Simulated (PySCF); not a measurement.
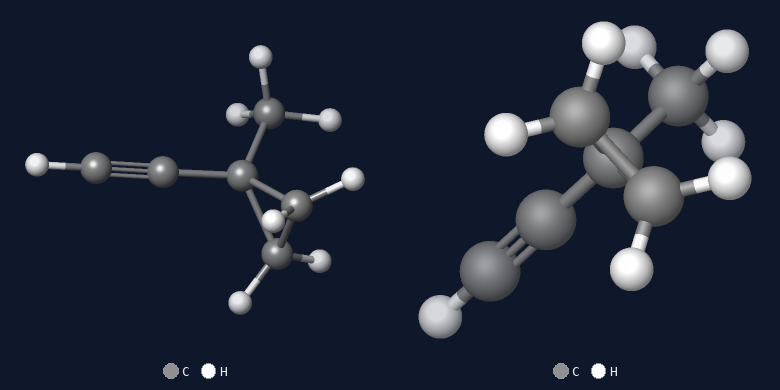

Two views of one molecule.

Computed geometry: PBE0-D3(BJ)/def2-SVP optimisation. No frequency run is at hand to confirm it as a minimum.

Identify the structure.

The molecule is C₆H₈. SMILES: `C#CC1(C)CC1`. Independent rings (smallest set): 1 of 3 members. Among its groups: alkyne. This geometry has Cs symmetry. Coordination, clear cases only: 2 C linear; 1 C tetrahedral.

Cost: the PBE0-D3(BJ)/def2-SVP geometry optimisation behind this (14 atoms in its input) needed 20 s on one thread (processor not recorded).
